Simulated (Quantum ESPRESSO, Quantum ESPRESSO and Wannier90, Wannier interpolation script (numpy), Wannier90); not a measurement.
# Hall response of films of growing thickness, starting from W

Aim: see how the sheet conductances change as layers are added, starting from W.

Method: PBE, plane waves, spinors with spin–orbit coupling; Wannier interpolation, in Quantum ESPRESSO and Wannier90.

**1. Set-up**

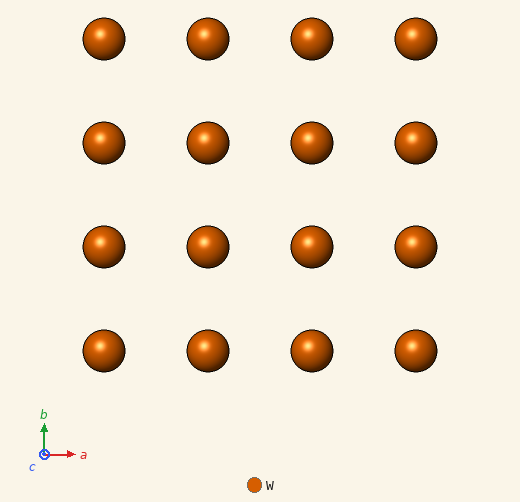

Start, viewed from above; tungsten orange. 3×3×1 cells are drawn. Some periodic images of atoms are drawn too.

The cell holds 1 atom: 1 W. Its edges and angles: a = 3.165 Å, b = 3.165 Å, c = 12.000 Å, α = 90.0°, β = 90.0°, γ = 90.0°. free film on the lattice of the heavy metal, layer spacings from the volumes of the elements, unrelaxed, 12 A of vacuum. Vacuum lies along c.

 

**2. Self-consistent run, Quantum ESPRESSO**

Without spin–orbit coupling the spin Hall conductivity of a non-magnetic crystal vanishes, so the run uses two-component states. It also sets the energy scale for the windows of the Wannier step.

File scf.in:

```
&control
  calculation = 'scf', prefix = 'w', outdir = './tmp', pseudo_dir = './pseudo'
/
&system
  ibrav = 0, nat = 1, ntyp = 1
  ecutwfc = 56
  occupations = 'smearing', smearing = 'fd', degauss = 0.003675
  nbnd = 29
  noncolin = .true., lspinorb = .true.
/
&electrons
  conv_thr = 1e-09, mixing_beta = 0.4, mixing_mode = 'plain', electron_maxstep = 100
/
CELL_PARAMETERS angstrom
 3.16484968 0.00000000 0.00000000
 0.00000000 3.16484968 0.00000000
 0.00000000 0.00000000 12.00000000
ATOMIC_SPECIES
 W 1.0 W.upf
ATOMIC_POSITIONS crystal
 W 0.00000000 0.00000000 0.50000000
K_POINTS automatic
 5 5 1 0 0 0
```

Run with:

```
$ OMP_NUM_THREADS=1 mpirun -n 8 pw.x -nk 8 -in scf.in > scf.out
```

Output:

```text
[excerpt: banner, timings and solver notes left out]
Program PWSCF v.7.5 starts
     bravais-lattice index     =            0
     lattice parameter (alat)  =       5.9807  a.u.
     unit-cell volume          =     811.1180 (a.u.)^3
     number of atoms/cell      =            1
     number of atomic types    =            1
     number of electrons       =        14.00
     number of Kohn-Sham states=           29
[...]
Called by electrons:
     Called by c_bands:
     Called by *egterg:
     Called by h_psi:
                                        0.00s GPU  (      45 calls)
     General routines
     Parallel routines
=------------------------------------------------------------------------------=
   JOB DONE.
=------------------------------------------------------------------------------=
=------------------------------------------------------------------------------=
   JOB DONE.
=------------------------------------------------------------------------------=
[key lines of the parts left out:]
!    total energy              =    -151.57457559 Ry
the Fermi energy is    -0.9914 ev
convergence has been achieved in  10 iterations
```

Run time: 6.3 s. Hardware: 8 MPI ranks of Arm Neoverse V2, shared host.

Numbers from this step:

```yaml
fermi_energy: -0.9914 eV
```

The run, held to time reversal, converged; its Fermi energy lies at -0.99 eV on this program's zero.

**3. Non-self-consistent run**

This interface needs every point of a uniform mesh, without symmetry, and many empty states for the outer window.

File nscf.in:

```
&control
  calculation = 'nscf', prefix = 'w', outdir = './tmp', pseudo_dir = './pseudo', verbosity = 'low'
/
&system
  ibrav = 0, nat = 1, ntyp = 1
  ecutwfc = 56
  occupations = 'smearing', smearing = 'fd', degauss = 0.003675
  nbnd = 89
  noncolin = .true., lspinorb = .true.
  nosym = .true., noinv = .true.
/
&electrons
  conv_thr = 1e-09, mixing_beta = 0.4, mixing_mode = 'plain', electron_maxstep = 100, diago_full_acc = .true.
/
CELL_PARAMETERS angstrom
 3.16484968 0.00000000 0.00000000
 0.00000000 3.16484968 0.00000000
 0.00000000 0.00000000 12.00000000
ATOMIC_SPECIES
 W 1.0 W.upf
ATOMIC_POSITIONS crystal
 W 0.00000000 0.00000000 0.50000000
K_POINTS crystal
16
 0.0000000000 0.0000000000 0.0000000000 0.06250000
 0.0000000000 0.2500000000 0.0000000000 0.06250000
 0.0000000000 0.5000000000 0.0000000000 0.06250000
 ... (the rest of the uniform mesh)
```

Run with:

```
$ OMP_NUM_THREADS=1 mpirun -n 8 pw.x -nk 8 -in nscf.in > nscf.out
```

Output:

```text
[excerpt: banner, timings and solver notes left out]
[banner, memory and clock lines left out]
     bravais-lattice index     =            0
     lattice parameter (alat)  =       5.9807  a.u.
     unit-cell volume          =     811.1180 (a.u.)^3
     number of atoms/cell      =            1
     number of atomic types    =            1
     number of electrons       =        14.00
     number of Kohn-Sham states=           89
     kinetic-energy cutoff     =      56.0000  Ry
     charge density cutoff     =     224.0000  Ry
[...]
18.6985  18.6985  18.8104  18.8104  19.0739  19.0739  19.4390  19.4390
    19.8955  19.8955  20.0677  20.0677  20.5988  20.5988  20.7266  20.7266
    21.7096  21.7096  22.2820  22.2820  23.5667  23.5667  24.0593  24.0593
    24.7272  24.7272  24.7810  24.7810  26.1667  26.1667  26.3568  26.3568
    26.4478
     the Fermi energy is    -0.9958 ev
     (compare with:    -0.9914 eV, computed in scf)
     XML data file, pseudopotentials, collected wavefunctions
                                        0.00s GPU  (     188 calls)
                                        0.00s GPU  (     188 calls)
```

Wall time 39 s (8 MPI ranks).

**4. The interface to Wannier90**

Overlaps between neighbouring points give spreads and the position operator; the spin matrices serve the spin current.

File pw2wan.in:

```
&inputpp
  outdir = './tmp', prefix = 'w', seedname = 'w'
  write_mmn = .true., write_amn = .true., write_spn = .true., spn_formatted = .true.
/
```

Run with:

```
$ OMP_NUM_THREADS=1 mpirun -n 8 pw2wannier90.x -in pw2wan.in > pw2wannier90.out
```

Output:

```text
[excerpt: banner, timings and solver notes left out]
[banner, memory and clock lines left out]
     Reading nscf_save data
     ./tmp/w.save/
     IMPORTANT: XC functional enforced from input :
     Exchange-correlation= PBE
                           (   1   4   3   4   0   0   0)
     Any further DFT definition will be discarded
     Please, verify this is what you really want
     Reading collected, re-writing distributed wavefunctions
      Spin CASE ( non-collinear )
  Wannier mode is: standalone
  -----------------
  *** Reading nnkp
  -----------------
[...]
0.000000    0.000000    1.895825  1  1  1    1.000000
[... cut ...]
  *** Compute  A projections
  Number of local k points =       16
  AMN calculated
  ---------------
  *** Compute  M
  ---------------
  Number of local k points =       16
  MMN calculated
  ------------------
  *** Compute  Spin
  ------------------
  Number of local k points =       16
  SPIN calculated
  *** Orbital terms are not computed
  *** SHC terms are not computed
  ----------------
  *** Write bands
  ----------------
  *** Plot info is not printed
  *** Parity info is not printed
  ------------
  *** Stop pp
  ------------
     Internal routines:
     Internal routines:
```

It took 5.7 s on 8 MPI ranks; 45 s of CPU time.

**5. Subspace and localisation**

Wannier90 first disentangles the subspace, then fixes the gauge.

File w.win:

```
num_wann = 18
num_bands = 81
exclude_bands = 1-8
dis_win_max = 24.71
dis_froz_max = 1.11
dis_num_iter = 200
dis_conv_tol = 1e-7
dis_mix_ratio = 0.8
num_iter = 200
conv_tol = 1e-6
conv_window = 4
num_print_cycles = 50
guiding_centres = true
spinors = true
spn_formatted = true
write_u_matrices = true
begin projections
f=0.000000,0.000000,0.500000:s;p;d
end projections
begin unit_cell_cart
ang
 3.16484968 0.00000000 0.00000000
 0.00000000 3.16484968 0.00000000
 0.00000000 0.00000000 12.00000000
end unit_cell_cart
begin atoms_frac
W 0.00000000 0.00000000 0.50000000
end atoms_frac
mp_grid = 4 4 1
begin kpoints
 0.0000000000 0.0000000000 0.0000000000
 0.0000000000 0.2500000000 0.0000000000
 0.0000000000 0.5000000000 0.0000000000
 ... (the rest of the uniform mesh)
end kpoints
```

Run with:

```
$ OMP_NUM_THREADS=1 mpirun -n 8 wannier90.x w > wannier90.out
```

Output:

```text
[excerpt: banners, tables of k-points and intermediate centres left out]
                                    SYSTEM
                                    ------
                              Lattice Vectors (Ang)
                    a_1     3.164850   0.000000   0.000000
                    a_2     0.000000   3.164850   0.000000
                    a_3     0.000000   0.000000  12.000000
                   Unit Cell Volume:     120.19528  (Ang^3)
                        Reciprocal-Space Vectors (Ang^-1)
                    b_1     1.985303   0.000000   0.000000
[...]
 All done: wannier90 exiting
```

This step gave:

```
gauge-invariant spread : 19.99 Å²
diagonal spread        : 0.007285 Å²
off-diagonal spread    : 5.115 Å²
total spread           : 25.11 Å²
```

Interpolated by postw90 (geninterp) along a path through the zone, the model misses the run's bands near the Fermi energy by 29 meV r.m.s. (154 meV at most).

**6. Sums over the zone**

Now the model is summed over the zone. Several meshes show the convergence; the finer ones use the symmetry of the state to skip equivalent points.

A script takes Wannier90's subspace and gauge as they are, with no iterations of its own, and reads the exact spin matrices. Pairs of states closer than 0.02 eV are damped in the spin and orbital sums (the key broadening serves the optics alone). Meshes are rounded to multiples of the Wannier mesh, and the results are averaged over the point group, which imposes its zeros and equalities. The cell holds 12.0 Å along the normal, vacuum included. Logs give S/cm of that cell; tables and results give the sheet's conductance, and components with a current or field along the normal have no meaning.

File berry.in:

```
seed = w
model = wannier90
reduce_mesh = true
fermi_energy = -0.97413
temperature = 300
threads = 8
meshes = 52 52 1  112 112 1  164 164 1
outer_window = -5.61 24.71
frozen_window = -5.61 1.11
broadening = 0.05
filled_bands = 6
```

Run with:

```
$ python berry.py berry.in
```

Output:

```text
Wannier interpolation of Berry-phase quantities

 bands 81, functions 18, k-points 16 (4 4 1), neighbours 6
 states in the outer window: 72 to 80; frozen: 8 to 12
 subspace: Omega_I = 19.9888 A^2 [...]; least singular value of the projections 1.42e-01; [...]; share on the trial orbitals 0.9776
 total spread 25.1112 A^2
   n      centre (A)                     spread (A^2)
   1   -0.2484   -0.1625    5.1715     1.4523
   2    0.1701    0.0135    6.8424     1.4574
   3   -0.4078    0.1936    6.7409     1.4466
   4   -0.3637   -0.4487    5.3715     1.4423
   5    0.4116    0.4281    5.4119     1.4285
   6    0.4876   -0.5166    6.1613     1.4208
[...]
sums are averaged over 32 operations of the point group (16 with time reversal)
 model ready after 0 s

 anomalous Hall conductivity at the Fermi level (S/cm)
   mesh            T = 0: yz          zx          xy    |  T: yz          zx          xy       seconds   points summed
   52   52    1          0.0         0.0         0.0  |         0.0         0.0         0.0       0.3      2704
  112  112    1          0.0         0.0         0.0  |         0.0         0.0         0.0       0.2      1920
  164  164    1          0.0         0.0         0.0  |         0.0         0.0         0.0       0.3      3696
 mesh 52 52 1: spin Hall z:xy x:yz y:zx     -23.8      -3.3      10.0; orbital     816.6    -288.8     632.6; Nernst   0.000   0.000   0.000
 mesh 112 112 1: spin Hall z:xy x:yz y:zx     -22.6      -3.8      10.5; orbital     795.9    -287.3     602.2; Nernst   0.000   0.000   0.000
 mesh 164 164 1: spin Hall z:xy x:yz y:zx     -22.9      -3.8      10.3; orbital     795.5    -287.4     605.5; Nernst   0.000   0.000   0.000
 largest part removed by the averaging on the shifted mesh 52 52 1 (noise of model and mesh): ahc 5, shc 115, ohc 66

 at the Fermi level, T = 300 K: states below 5.874, density of states 3.741 /eV a cell
[...]
plasma energies xx yy zz (eV):    2.690    2.690    0.000
[...]
spin Hall conductivity ((hbar/e) S/cm); rows current, columns field
   x         0.0        0.0        0.0
             0.0        0.0       -3.8
             0.0      -10.3        0.0
   y         0.0        0.0        3.8
             0.0        0.0        0.0
            10.3        0.0        0.0
   z         0.0      -22.9        0.0
            22.9        0.0        0.0
             0.0        0.0        0.0
 orbital (atom-centred) Hall conductivity ((hbar/e) S/cm); rows current, columns field
   x         0.0        0.0        0.0
             0.0        0.0     -287.4
             0.0     -605.5        0.0
   y         0.0        0.0      287.4
             0.0        0.0        0.0
           605.5        0.0        0.0
   z         0.0      795.5        0.0
          -795.5        0.0        0.0
             0.0        0.0        0.0
[...]
hybrid Wannier centres of the lowest 6 bands of the model
   normal  place   least direct gap (eV)   Z2
   b3      0.0          0.037                  0

 done after 1 s
```

Run time: 1.7 s. Hardware: 8 threads; peak memory 0.12 GiB.

The coarse mesh showed a gap, so the Fermi energy was left as typed; on the dense mesh the bands cross it and the electron count is off, so these sums are not taken as properties.

Numbers from this step:

| Item | Value |
| --- | --- |
| least singular value of the projections | 0.1420 |
| miss along the path near the Fermi energy, r.m.s. | 0.0288 eV |
| miss along the path near the Fermi energy, largest | 0.1536 eV |

**7. The state with spin–orbit coupling, Quantum ESPRESSO**

The next member (2 layers of W) is run with the same steps, on meshes that follow the cell.

File scf.in:

```
&control
  calculation = 'scf', prefix = 'w', outdir = './tmp', pseudo_dir = './pseudo'
/
&system
  ibrav = 0, nat = 2, ntyp = 1
  ecutwfc = 56
  occupations = 'smearing', smearing = 'fd', degauss = 0.003675
  nbnd = 55
  noncolin = .true., lspinorb = .true.
/
&electrons
  conv_thr = 1e-09, mixing_beta = 0.4, mixing_mode = 'plain', electron_maxstep = 100
/
CELL_PARAMETERS angstrom
 3.16484968 0.00000000 0.00000000
 0.00000000 3.16484968 0.00000000
 0.00000000 0.00000000 13.58200000
ATOMIC_SPECIES
 W 1.0 W.upf
ATOMIC_POSITIONS crystal
 W 0.00000000 0.00000000 0.44174551
 W 0.50000000 0.50000000 0.55825449
K_POINTS automatic
 5 5 1 0 0 0
```

Run with:

```
$ OMP_NUM_THREADS=1 mpirun -n 8 pw.x -nk 8 -in scf.in > scf.out
```

Output:

```text
[excerpt: banner, timings and solver notes left out]
[banner, memory and clock lines left out]
     bravais-lattice index     =            0
     lattice parameter (alat)  =       5.9807  a.u.
     unit-cell volume          =     918.0504 (a.u.)^3
     number of atoms/cell      =            2
     number of atomic types    =            1
     number of electrons       =        28.00
     number of Kohn-Sham states=           55
[...]
The total energy is F=E-TS. E is the sum of the following terms:
     one-electron contribution =    -752.23362560 Ry
     hartree contribution      =     372.07926845 Ry
     xc contribution           =     -65.93477154 Ry
     ewald contribution        =     142.45661484 Ry
     convergence has been achieved in  10 iterations
     XML data file, charge density, pseudopotentials, collected wavefunctions
                                        0.00s GPU  (      42 calls)
                                        0.00s GPU  (      42 calls)
[key lines of the parts left out:]
!    total energy              =    -303.63642768 Ry
the Fermi energy is     2.1981 ev
```

It took 13 s on 8 MPI ranks.

This step gave:

```yaml
fermi_energy: 2.198 eV
```

The run, held to time reversal, converged; its Fermi energy lies at 2.20 eV on this program's zero.

**8. Wannier90**

Wannier90 is run for this member, with up to 200 localisation steps.

w.win: that of step 5 with these lines changed.

```diff
@@ -1,6 +1,6 @@
-num_wann = 18
-num_bands = 81
-exclude_bands = 1-8
-dis_win_max = 24.71
-dis_froz_max = 1.11
+num_wann = 36
+num_bands = 160
+exclude_bands = 1-16
+dis_win_max = 36.75
+dis_froz_max = 4.2
 dis_num_iter = 200
@@ -17,3 +17,4 @@
 begin projections
-f=0.000000,0.000000,0.500000:s;p;d
+f=0.000000,0.000000,0.441746:s;p;d
+f=0.500000,0.500000,0.558254:s;p;d
 end projections
@@ -23,6 +24,7 @@
  0.00000000 3.16484968 0.00000000
- 0.00000000 0.00000000 12.00000000
+ 0.00000000 0.00000000 13.58200000
 end unit_cell_cart
 begin atoms_frac
-W 0.00000000 0.00000000 0.50000000
+W 0.00000000 0.00000000 0.44174551
+W 0.50000000 0.50000000 0.55825449
 end atoms_frac
```

Run with:

```
$ OMP_NUM_THREADS=1 mpirun -n 8 wannier90.x w > wannier90.out
```

Output:

```text
[excerpt: banners, tables of k-points and intermediate centres left out]
                                    SYSTEM
                                    ------
                              Lattice Vectors (Ang)
                    a_1     3.164850   0.000000   0.000000
                    a_2     0.000000   3.164850   0.000000
                    a_3     0.000000   0.000000  13.582000
                   Unit Cell Volume:     136.04103  (Ang^3)
                        Reciprocal-Space Vectors (Ang^-1)
                    b_1     1.985303   0.000000   0.000000
[...]
 All done: wannier90 exiting
```

This step gave:

```
gauge-invariant spread : 37.69 Å²
diagonal spread        : 0.02939 Å²
off-diagonal spread    : 9.777 Å²
total spread           : 47.49 Å²
```

Interpolated by postw90 (geninterp) along a path through the zone, the model misses the run's bands near the Fermi energy by 19 meV r.m.s. (95 meV at most).

[end of part 1 of 2]

[Logs and program files are shortened in this print: banners, set-up blocks, solver, clock and traceback lines can be left out without a mark of their own.]

[Logs are printed without paths, hosts, clocks, repeated set-up lines and the standing remarks that a program may print on its own settings, such as how far it seeks lower states.]

[Hosts, paths, dates, database ids (printed as entryN), source tags and the programs' standing remarks are cut or masked in the printed files.]

[Where a cell is said to come from a database of computed structures, the database is the Materials Project.]

[Lattice constants of own cells that a recipe calls measured were typed without a cited source.]
